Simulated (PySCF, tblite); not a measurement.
# C₃H₄BF₃: geometry, infrared bands, NMR shifts and spin-spin couplings

Wanted: the infrared bands, NMR shifts and spin-spin couplings of C₃H₄BF₃ (`FB/C=C\C(F)F`), by calculation.

The runs use tblite 0.8.0 and PySCF 2.14.0, with density-fitted response routines of our own; the level of theory stands in each step. All values are computed, except where a source is named. Atoms count from 0, in the outputs and in this text.

## Step 1: Starting geometry

11 atoms, charge 0, multiplicity 1; geometry from: force field or distance geometry start.

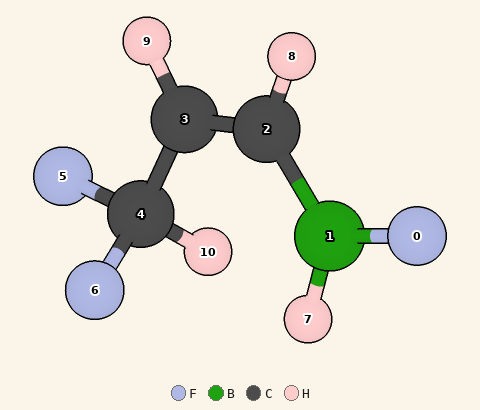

As it starts; fluorine light blue, boron green, carbon dark grey, hydrogen pink, atoms numbered.

## Step 2: Geometry optimisation with GFN2-xTB

The job: settings as JSON, then the geometry in Å.

```
{"job": {"kind": "relax", "xc": "GFN2-xTB", "basis": "xTB"}, "charge": 0, "multiplicity": 1}
F      3.138600     0.162200     0.217000
B      1.727000    -0.190000     0.162000
C      0.664300     0.903500    -0.147400
C     -0.670000     0.693300    -0.229700
C     -1.314000    -0.657200     0.011200
F     -2.675500    -0.566600    -0.244900
F     -1.119600    -1.054600     1.309200
H      1.427000    -1.311600     0.375900
H      1.026300     1.909600    -0.330800
H     -1.318300     1.524400    -0.460500
H     -0.880300    -1.410300    -0.687900
```

On the command line:

```bash
OMP_NUM_THREADS=1 python probes_run.py task.json out
```

This one command runs all jobs of the session in turn.

Log:

```text
step      E/eV     max force
  0    -650.06501    3.549
  1    -650.33030    2.058
  2    -650.35804    3.200
  3    -650.43440    0.433
  4    -650.44647    0.273
  5    -650.45731    0.253
  6    -650.46004    0.204
  7    -650.46500    0.104
  8    -650.46606    0.064
  9    -650.46660    0.071
 10    -650.46706    0.080
 11    -650.46764    0.065
 12    -650.46805    0.046
 13    -650.46830    0.040
 14    -650.46852    0.039
 15    -650.46884    0.053
 16    -650.46929    0.066
 17    -650.46977    0.060
 18    -650.47010    0.046
 19    -650.47032    0.042
 20    -650.47052    0.043
 21    -650.47078    0.046
 22    -650.47103    0.044
 23    -650.47121    0.035
 24    -650.47134    0.034
 25    -650.47148    0.033
 26    -650.47163    0.037
 27    -650.47177    0.037
 28    -650.47190    0.031
 29    -650.47203    0.033
 30    -650.47216    0.029
 31    -650.47224    0.022
 32    -650.47230    0.019
 33    -650.47234    0.021
 34    -650.47241    0.024
 35    -650.47249    0.024
 36    -650.47257    0.034
 37    -650.47267    0.036
 38    -650.47280    0.034
 39    -650.47303    0.046
 40    -650.47344    0.055
 41    -650.47396    0.064
 42    -650.47438    0.070
 43    -650.47466    0.062
 44    -650.47494    0.066
 45    -650.47519    0.042
 46    -650.47549    0.040
 47    -650.47557    0.036
 48    -650.47572    0.027
 49    -650.47585    0.026
 50    -650.47599    0.021
 51    -650.47607    0.016
 52    -650.47610    0.017
 53    -650.47612    0.013
 54    -650.47614    0.006
```

Relaxation path: (not every step is listed)

| step | energy from step 0 (eV) | largest force (eV/Å) |
| --- | --- | --- |
| 0 | 0.0000 | 3.5493 |
| 1 | -0.2653 | 2.0580 |
| 2 | -0.2930 | 3.2002 |
| 3 | -0.3694 | 0.4328 |
| 4 | -0.3815 | 0.2735 |
| 5 | -0.3923 | 0.2530 |
| 6 | -0.3950 | 0.2043 |
| 7 | -0.4000 | 0.1039 |
| 8 | -0.4010 | 0.0644 |
| 12 | -0.4030 | 0.0464 |
| 16 | -0.4043 | 0.0656 |
| 20 | -0.4055 | 0.0427 |
| 24 | -0.4063 | 0.0340 |
| 28 | -0.4069 | 0.0306 |
| 32 | -0.4073 | 0.0190 |
| 36 | -0.4076 | 0.0336 |
| 40 | -0.4084 | 0.0554 |
| 44 | -0.4099 | 0.0659 |
| 48 | -0.4107 | 0.0266 |
| 49 | -0.4108 | 0.0263 |
| 50 | -0.4110 | 0.0209 |
| 51 | -0.4111 | 0.0163 |
| 52 | -0.4111 | 0.0168 |
| 53 | -0.4111 | 0.0135 |
| 54 | -0.4111 | 0.0063 |

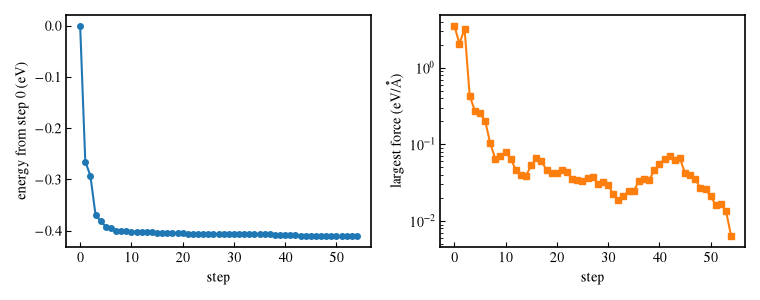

Energy and force, step by step.

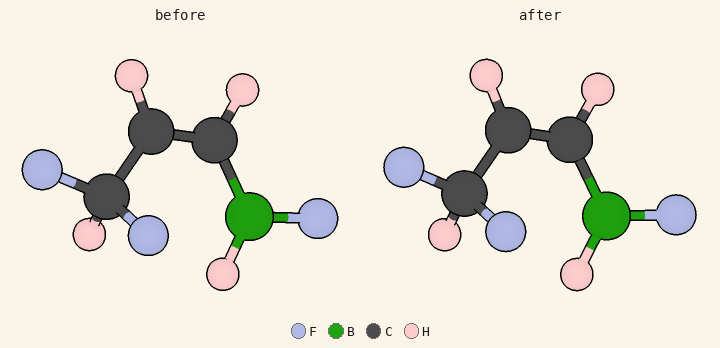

Before and after, at one scale.

Close pairs (by a distance rule), those that changed most:

| bond | before (Å) | after (Å) | change (Å) |
| --- | --- | --- | --- |
| F0–B1 | 1.456 | 1.314 | -0.142 |
| C4–F5 | 1.388 | 1.354 | -0.034 |
| C2–C3 | 1.353 | 1.333 | -0.020 |
| C3–C4 | 1.515 | 1.501 | -0.014 |
| C4–H10 | 1.115 | 1.102 | -0.013 |
| C4–F6 | 1.371 | 1.360 | -0.011 |
| B1–H7 | 1.181 | 1.173 | -0.008 |
| C3–H9 | 1.079 | 1.082 | +0.003 |

The end geometry stands in the next job.

## Step 3: Vibrational analysis with GFN2-xTB

The job: settings as JSON, then the geometry in Å.

```
{"job": {"kind": "ir", "xc": "GFN2-xTB", "basis": "xTB"}, "charge": 0, "multiplicity": 1}
F      2.945031     0.215767     0.500953
B      1.750311    -0.201996     0.149003
C      0.680269     0.877408    -0.197632
C     -0.637830     0.690914    -0.264028
C     -1.308602    -0.621970     0.019494
F     -2.648137    -0.520004    -0.152389
F     -1.123528    -1.007939     1.310401
H      1.591638    -1.362593     0.094490
H      1.036063     1.885065    -0.378109
H     -1.329633     1.492463    -0.487618
H     -0.950157    -1.444446    -0.620530
```

Log:

```text
mode    cm-1     km/mol
  1      26.1      3.92
  2      61.3      1.22
  3     130.2      2.73
  4     239.4      1.71
  5     298.5      2.12
  6     347.8     14.40
  7     451.9     12.32
  8     495.4      5.67
  9     613.1      0.62
 10     714.3     42.96
 11     787.9     86.00
 12     917.6     52.73
 13     958.4      3.98
 14     989.9    106.70
 15    1033.6     85.93
 16    1055.2     49.75
 17    1095.3    118.29
 18    1200.6     25.78
 19    1238.6     94.84
 20    1251.2     33.35
 21    1274.5    120.97
 22    1347.3    182.16
 23    1664.1     36.65
 24    2628.6    100.42
 25    2873.3     25.56
 26    3049.2     10.97
 27    3067.2     11.51
```

Which atoms move in the most intense modes:

| cm⁻¹ | km/mol | atoms |
| --- | --- | --- |
| 788 | 86.0 | H9 22 %, B1 18 %, H7 16 %, H8 14 % |
| 990 | 106.7 | C4 38 %, F6 17 %, C3 11 % |
| 1034 | 85.9 | C4 47 %, F5 14 % |
| 1095 | 118.3 | C4 47 %, F5 16 %, H10 15 % |
| 1239 | 94.8 | H10 58 %, C4 15 % |
| 1274 | 121.0 | B1 39 %, H10 18 %, F0 16 %, H9 13 % |
| 1347 | 182.2 | H8 25 %, H9 22 %, B1 16 %, C2 14 % |
| 2629 | 100.4 | H7 92 % |

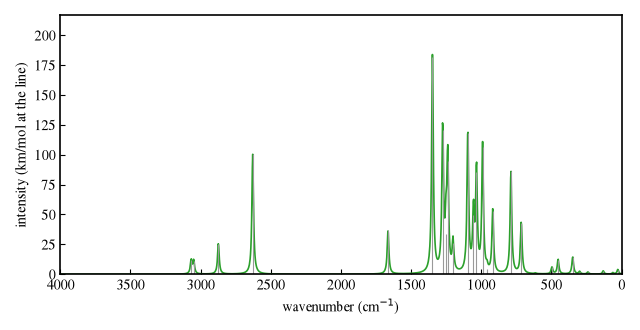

The infrared spectrum from these modes, unscaled. Lines are broadened to a width of 14 cm⁻¹ (Lorentzian).

## Step 4: NMR shieldings: PBE0/pcSseg-1

Same as in step 3 but for these lines:

```diff
@@ -1,2 +1,2 @@
-{"job": {"kind": "ir", "xc": "GFN2-xTB", "basis": "xTB"}, "charge": 0, "multiplicity": 1}
+{"job": {"kind": "nmr", "xc": "PBE0", "basis": "pcSseg-1"}, "charge": 0, "multiplicity": 1}
 F      2.945031     0.215767     0.500953
```

Method: GIAO PBE0/pcSseg-1 NMR shielding, non-relativistic, gas phase.

Log:

```text
coarse grid: 10088 points
cycle   1  E = -440.4681727272  dE =  8.508e-01  |g| = 7.894e-01  |ddm| = 2.850e+00
cycle   2  E = -440.3498035790  dE =  1.184e-01  |g| = 1.191e+00  |ddm| = 1.207e+00
cycle   3  E = -440.5711161969  dE = -2.213e-01  |g| = 8.951e-02  |ddm| = 7.854e-01
cycle   4  E = -440.5725144198  dE = -1.398e-03  |g| = 4.756e-02  |ddm| = 1.007e-01
cycle   5  E = -440.5730397822  dE = -5.254e-04  |g| = 1.304e-02  |ddm| = 4.221e-02
cycle   6  E = -440.5730784726  dE = -3.869e-05  |g| = 3.561e-03  |ddm| = 1.208e-02
cycle   7  E = -440.5730812573  dE = -2.785e-06  |g| = 8.789e-04  |ddm| = 2.879e-03
final grid: 101136 points
cycle   8  E = -440.6318948239  dE = -5.807e-05  |g| = 5.925e-03  |ddm| = 2.506e-02
cycle   9  E = -440.6318924458  dE =  2.378e-06  |g| = 7.306e-03  |ddm| = 9.990e-03
cycle  10  E = -440.6319029311  dE = -1.049e-05  |g| = 9.242e-04  |ddm| = 5.083e-03
cycle  11  E = -440.6319030564  dE = -1.253e-07  |g| = 2.363e-04  |ddm| = 8.376e-04
cycle  12  E = -440.6319030642  dE = -7.748e-09  |g| = 9.478e-05  |ddm| = 1.930e-04
cycle  13  E = -440.6319030660  dE = -1.835e-09  |g| = 3.067e-05  |ddm| = 8.552e-05
cycle  14  E = -440.6319030663  dE = -2.307e-10  |g| = 8.291e-06  |ddm| = 3.169e-05
converged SCF energy = -440.6319030663

GIAO shielding tensors (ppm)
atom      isotropic    diamagn.    paramagn.     s11        s22        s33       span
  0 F      188.516     464.308    -275.793     -8.814     79.732    494.629    503.443
  1 B       54.643     191.497    -136.855     13.412     59.327     91.189     77.777
  2 C       42.632     258.731    -216.099    -73.682     31.789    169.790    243.472
  3 C       19.985     255.879    -235.893   -106.036     31.623    134.369    240.405
  4 C       68.142     240.754    -172.612     49.188     65.821     89.419     40.231
  5 F      313.783     470.371    -156.587    210.720    352.427    378.204    167.484
  6 F      282.574     474.069    -191.495    144.910    328.054    374.759    229.849
  7 H       26.121      29.767      -3.646     24.225     25.810     28.329      4.104
  8 H       25.165      30.660      -5.495     22.194     24.938     28.363      6.170
  9 H       24.300      30.509      -6.209     21.176     23.614     28.109      6.932
 10 H       24.711      28.596      -3.885     22.022     24.597     27.516      5.494
```

It took 16 s on 1 thread of Arm Neoverse V1, shared host; peak memory 0.64 GiB.

Shifts follow as δ = σ(reference) − σ, with reference shieldings (ppm) from runs at the same level and on the same kind of geometry: 1H TMS 31.72, 13C TMS 186.9, 19F CFCl3 170.9, 11B BF3·OEt2 100.1. The references are single molecules in the gas phase, so shifts against H2O, NH3, PH3, H3PO4 or CFCl3 are not on the usual liquid scales and can be off by tens of ppm. Atoms listed in one row are averaged.

| atoms | environment | σ (ppm) | δ (ppm) | δ scaled to CDCl3 |
| --- | --- | --- | --- | --- |
| C3 | alkene CH | 20.0 | 166.9 | 161.0 |
| C2 | alkene CH | 42.6 | 144.3 | 138.9 |
| C4 | allylic sp3 CH bonded to 2 F | 68.1 | 118.8 | 114.0 |
| H9 | hydrogen on an alkene CH | 24.30 | 7.42 | 7.10 |
| H10 | hydrogen on an allylic sp3 CH bonded to 2 F | 24.71 | 7.01 | 6.71 |
| H8 | hydrogen on an alkene CH | 25.16 | 6.55 | 6.28 |
| H7 | hydrogen on a boron bonded to C, F | 26.12 | 5.60 | – |
| F0 | fluorine bonded to B | 188.5 | -17.6 | – |
| F5, F6 | fluorine of a CF2 group | 298.2 | -127.2 | – |
| B1 | boron bonded to C, F, H | 54.6 | 45.4 | – |

The scaled column applies a straight-line fit of computed shieldings to shifts measured in CDCl3, and one for carbons that bear F (root-mean-square error 0.16 ppm for H, 1.9 ppm for C).

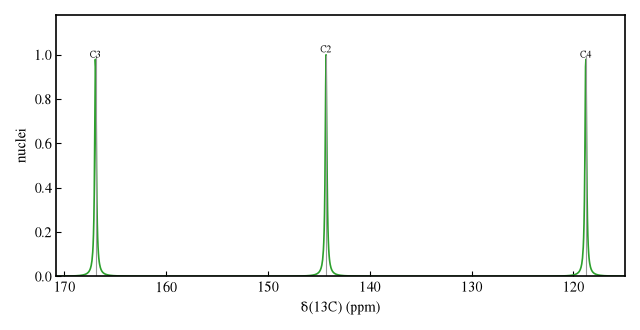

13C lines at the computed shifts, without couplings. Lines are broadened to a width of 0.19 ppm (Lorentzian).

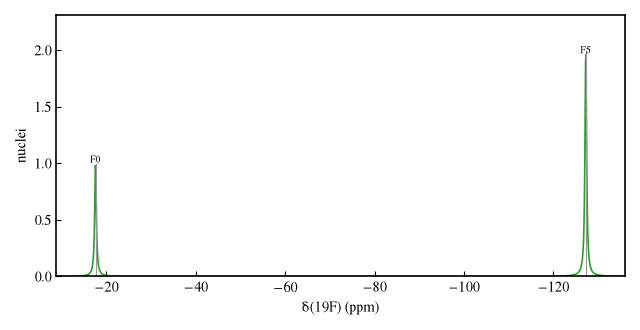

19F lines at the computed shifts, without couplings. Lines are broadened to a width of 0.44 ppm (Lorentzian).

The run also stored atomic charges by several schemes (e):

| atoms | Mulliken | IAO | Hirshfeld | ESP fit |
| --- | --- | --- | --- | --- |
| F0 | -0.27 | -0.29 | -0.12 | -0.28 |
| B1 | 0.55 | 0.40 | 0.23 | 0.61 |
| C2 | -0.32 | -0.30 | -0.12 | -0.40 |
| C3 | -0.19 | -0.12 | -0.03 | -0.16 |
| C4 | 0.54 | 0.44 | 0.15 | 0.45 |
| F5, F6 | -0.30 | -0.30 | -0.11 | -0.23 |

ESP fit charges:

| atom | value (e) |
| --- | --- |
| F0 | -0.28 |
| B1 | 0.61 |
| C2 | -0.40 |
| C3 | -0.16 |
| C4 | 0.45 |
| F5 | -0.24 |
| F6 | -0.22 |
| H7 | -0.16 |
| H8 | 0.18 |
| H9 | 0.17 |
| H10 | 0.05 |

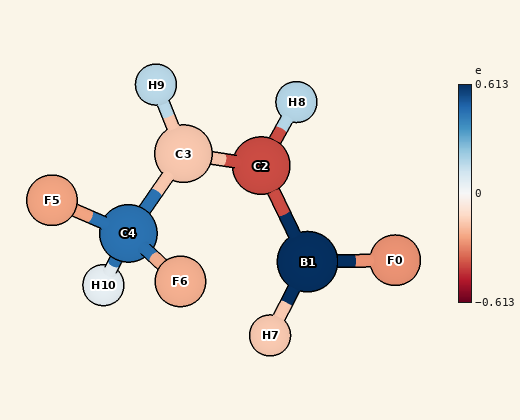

ESP fit charges, as colours on the atoms.

Mayer bond orders: F0–B1 1.16, B1–C2 0.98, C2–C3 1.86, C3–C4 1.01, C4–F5 0.94, C4–F6 0.96.

## Step 5: J couplings: B3LYP/pcJ-1

Same as in step 4 but for these lines:

```diff
@@ -1,2 +1,2 @@
-{"job": {"kind": "nmr", "xc": "PBE0", "basis": "pcSseg-1"}, "charge": 0, "multiplicity": 1}
+{"job": {"kind": "j", "xc": "B3LYP", "basis": "pcJ-1"}, "charge": 0, "multiplicity": 1}
 F      2.945031     0.215767     0.500953
```

Method: B3LYP/pcJ-1 indirect spin-spin coupling, non-relativistic, gas phase.

Log:

```text
coarse grid: 10088 points
cycle   1  E = -440.9707718524  dE =  7.861e-01  |g| = 8.515e-01  |ddm| = 2.767e+00
cycle   2  E = -440.8010247803  dE =  1.697e-01  |g| = 1.373e+00  |ddm| = 1.323e+00
cycle   3  E = -441.0840738508  dE = -2.830e-01  |g| = 1.128e-01  |ddm| = 8.681e-01
cycle   4  E = -441.0861454086  dE = -2.072e-03  |g| = 6.347e-02  |ddm| = 1.239e-01
cycle   5  E = -441.0870398085  dE = -8.944e-04  |g| = 1.759e-02  |ddm| = 5.233e-02
cycle   6  E = -441.0871095214  dE = -6.971e-05  |g| = 4.693e-03  |ddm| = 1.505e-02
cycle   7  E = -441.0871142638  dE = -4.742e-06  |g| = 1.335e-03  |ddm| = 3.679e-03
final grid: 101136 points
cycle   8  E = -441.1463643365  dE = -1.917e-04  |g| = 5.762e-03  |ddm| = 1.882e-02
cycle   9  E = -441.1463597322  dE =  4.604e-06  |g| = 7.661e-03  |ddm| = 8.298e-03
cycle  10  E = -441.1463701294  dE = -1.040e-05  |g| = 7.943e-04  |ddm| = 5.050e-03
cycle  11  E = -441.1463701825  dE = -5.310e-08  |g| = 4.576e-04  |ddm| = 7.835e-04
cycle  12  E = -441.1463702209  dE = -3.841e-08  |g| = 8.148e-05  |ddm| = 3.145e-04
cycle  13  E = -441.1463702219  dE = -1.012e-09  |g| = 3.282e-05  |ddm| = 6.755e-05
cycle  14  E = -441.1463702221  dE = -2.059e-10  |g| = 9.050e-06  |ddm| = 2.470e-05
converged SCF energy = -441.1463702221

Indirect spin-spin couplings (Hz)
  i      j    bonds     total        FC       PSO       DSO        SD
  0 F    1 B    1   -163.726   -89.367   -72.418     0.433    -2.373
  0 F    2 C    2     27.907    29.621    -1.682    -0.047     0.015
  0 F    3 C    3     25.260    13.121     7.198    -0.264     5.204
  0 F    4 C    4     -1.393    -1.121    -0.099    -0.108    -0.065
  0 F    5 F    5     -0.239     0.935    -0.286    -0.865    -0.023
  0 F    6 F    5      6.631     3.550     2.001    -0.338     1.419
  0 F    7 H    2     62.291    70.432    -7.689    -1.384     0.932
  0 F    8 H    3      6.710     8.352    -1.413    -0.147    -0.082
  0 F    9 H    4      1.937     1.872     1.593    -1.162    -0.366
  0 F   10 H    5      0.517     0.977     0.092    -0.497    -0.054
  1 B    2 C    1     72.494    73.424    -1.583     0.290     0.362
  1 B    3 C    2      4.042     3.167     0.377     0.008     0.489
  1 B    4 C    3      5.562     5.608    -0.122     0.101    -0.025
  1 B    5 F    4     -0.889    -0.730     0.038    -0.237     0.042
  1 B    6 F    4      0.464    -0.061     0.038     0.257     0.230
  1 B    7 H    1    159.189   159.025    -1.561     1.119     0.607
  1 B    8 H    2     -1.876    -1.703     0.089    -0.237    -0.025
  1 B    9 H    3     11.741    11.776     0.476    -0.475    -0.036
  1 B   10 H    4     -0.566    -0.490    -0.439     0.374    -0.011
  2 C    3 C    1     68.412    78.860   -10.645     0.197         -
  2 C    4 C    2      4.791     4.839    -0.077     0.029         -
  2 C    5 F    3     12.227     8.629     2.569    -0.344     1.373
  2 C    6 F    3      4.799     4.777    -0.144    -0.031     0.197
  2 C    7 H    2     22.443    22.705    -0.171    -0.090         -
  2 C    8 H    1    149.639   148.754     0.085     0.801         -
  2 C    9 H    2     -2.413    -0.658    -1.303    -0.452         -
  2 C   10 H    3      1.595     1.815    -0.193    -0.027         -
  3 C    4 C    1     56.551    57.786    -1.560     0.326         -
  3 C    5 F    2     34.040    32.146     0.339     0.000     1.555
  3 C    6 F    2     11.751    17.808    -6.199     0.010     0.132
  3 C    7 H    3     -0.551    -0.368    -0.160    -0.023         -
  3 C    8 H    2     -5.097    -3.043    -1.723    -0.331         -
  3 C    9 H    1    169.911   169.408    -0.429     0.932         -
  3 C   10 H    2      6.111     6.254    -0.093    -0.050         -
  4 C    5 F    1   -293.482  -295.206   -13.117     0.996    13.844
  4 C    6 F    1   -300.720  -305.165   -10.888     1.028    14.305
  4 C    7 H    4      0.273     0.215    -0.274     0.333         -
  4 C    8 H    3     16.193    16.211     0.319    -0.338         -
  4 C    9 H    2      2.171     2.213    -0.065     0.023         -
  4 C   10 H    1    186.391   185.961    -1.051     1.481         -
  5 F    6 F    2    289.652    59.465   136.523    -0.624    94.287
  5 F    8 H    4      2.607     2.142     1.628    -1.250     0.087
  5 F    9 H    3     15.898    16.445    -0.285     0.468    -0.730
  5 F   10 H    2     62.639    65.858     1.273    -0.969    -3.523
  6 F    7 H    5      6.577     6.251    -0.427     0.772    -0.018
  6 F    8 H    4     -3.840    -4.982     1.544    -1.228     0.825
  6 F    9 H    3      4.505     5.257     0.705    -1.449    -0.008
  6 F   10 H    2     62.758    66.402     0.938    -0.840    -3.742
  7 H    8 H    3      5.665     5.773     1.991    -2.100         -
  7 H    9 H    4     -0.304    -0.196     1.393    -1.501         -
  7 H   10 H    5     -0.160    -0.329    -1.766     1.935         -
  8 H    9 H    3     15.852    16.245    -0.143    -0.250         -
  8 H   10 H    4     -2.492    -2.388     1.428    -1.531         -
  9 H   10 H    3      4.380     4.441     2.106    -2.166         -
```

Wall time 56 s (1 thread of Arm Neoverse V1, shared host); peak memory 0.9 GiB.

A choice of the couplings up to four bonds, sorted by the number of bonds, with means over like pairs; isotopes 11B, 13C, 19F, 1H:

| pair | bonds | J (Hz) | Fermi contact (Hz) | dihedral (°) |
| --- | --- | --- | --- | --- |
| C4–F5 | 1 | -297.1 | -300.2 | – |
| C4–H10 | 1 | 186.4 | 186.0 | – |
| C3–H9 | 1 | 169.9 | 169.4 | – |
| F0–B1 | 1 | -163.7 | -89.4 | – |
| B1–H7 | 1 | 159.2 | 159.0 | – |
| C2–H8 | 1 | 149.6 | 148.8 | – |
| B1–C2 | 1 | 72.5 | 73.4 | – |
| C2–C3 | 1 | 68.4 | 78.9 | – |
| C3–C4 | 1 | 56.6 | 57.8 | – |
| F5–F6 | 2 | 289.7 | 59.5 | – |
| F5–H10 | 2 | 62.7 | 66.1 | – |
| F0–H7 | 2 | 62.3 | 70.4 | – |
| F0–C2 | 2 | 27.9 | 29.6 | – |
| C3–F5 | 2 | 22.9 | 25.0 | – |
| C2–H7 | 2 | 22.4 | 22.7 | – |
| C3–H10 | 2 | 6.1 | 6.3 | – |
| C3–H8 | 2 | -5.1 | -3.0 | – |
| C2–C4 | 2 | 4.8 | 4.8 | – |
| F0–C3 | 3 | 25.3 | 13.1 | -163 |
| C4–H8 | 3 | 16.2 | 16.2 | -177 |
| H8–H9 | 3 | 15.9 | 16.2 | 0 |
| B1–H9 | 3 | 11.7 | 11.8 | 178 |
| F5–H9 | 3 | 10.2 | 10.9 | – |
| C2–F5 | 3 | 8.5 | 6.7 | – |
| F0–H8 | 3 | 6.7 | 8.4 | 15 |
| H7–H8 | 3 | 5.7 | 5.8 | -163 |
| B1–C4 | 3 | 5.6 | 5.6 | 1 |
| H8–H10 | 4 | -2.5 | -2.4 | – |
| F0–H9 | 4 | 1.9 | 1.9 | – |
| F0–C4 | 4 | -1.4 | -1.1 | – |

The spin-dipole term was solved for some atoms only; pairs without it lack that part.

Quadrupole couplings from the field gradients of the same density:

| atom | isotope | eQq/h (MHz) | η |
| --- | --- | --- | --- |
| B1 | 11B | 4.271 | 0.60 |

Shifts (PBE0/pcSseg-1, unscaled) and these couplings together give the proton spectrum at 400 MHz below. Couplings to quadrupolar nuclei are left out.

1H NMR δ 7.42 (m, 1H), 7.01 (tdd, J = 62.7, 4.4, 2.5 Hz, 1H), 6.55 (m, 1H), 5.60 (br, 1H).

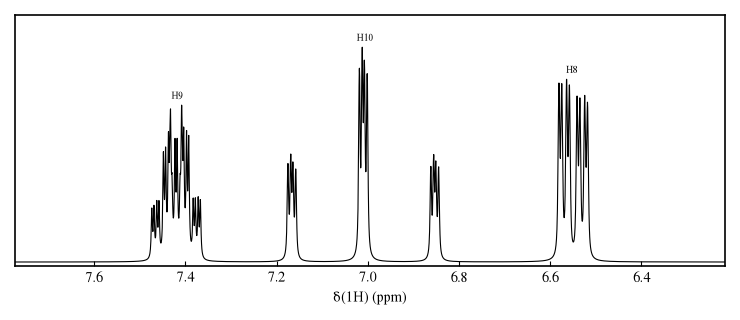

Simulated proton spectrum at 400 MHz, by exact diagonalisation of each spin system; lines 1.2 Hz wide, exchangeable protons uncoupled, protons on B, Al or Ga left out.

## Step 6: Outcome

| quantity | value |
| --- | --- |
| strongest single infrared mode (GFN2-xTB) | 1347 cm⁻¹, 182 km/mol |
| zero-point energy (GFN2-xTB) | 42.6 kcal/mol |
| 13C shifts against TMS (PBE0/pcSseg-1) | 166.9, 144.3, 118.8 ppm |
| 1H shifts against TMS (PBE0/pcSseg-1) | 7.42, 7.01, 6.55, 5.60 ppm |
| 19F shifts against CFCl3 (PBE0/pcSseg-1, means over atoms taken as alike) | -17.6, -127.2 ppm |
| 11B shifts against BF3·OEt2 (PBE0/pcSseg-1) | 45.4 ppm |
| largest coupling of the table (B3LYP/pcJ-1) | 1J(C,F) C4–F5, -297.1 Hz |

In words: Relaxing lowered the energy by 0.411 eV in 54 steps; the close pair that moved most is F0–B1, from 1.456 to 1.314 Å. No mode is imaginary among the 27: a minimum at this level. The strongest single mode, at 1347 cm⁻¹, is spread over several atoms, H8, H9, B1, C2 among them. Unscaled tight-binding wavenumbers are off by several per cent, some by more. Its intensities can rank the bands wrongly. At PBE0/pcSseg-1: The widest tensor belongs to F0: span 503 ppm, with a paramagnetic part of -276 ppm. In the run at B3LYP/pcJ-1, the largest coupling of the table is C4–F5 (mean over like pairs), -297.1 Hz, of which the Fermi-contact term gives -300.2 Hz. Couplings across rotatable bonds belong to this one conformer; where others are populated, the observed values are averages. Density functionals describe couplings to fluorine poorly, F–F couplings above all, so those rows are rough.
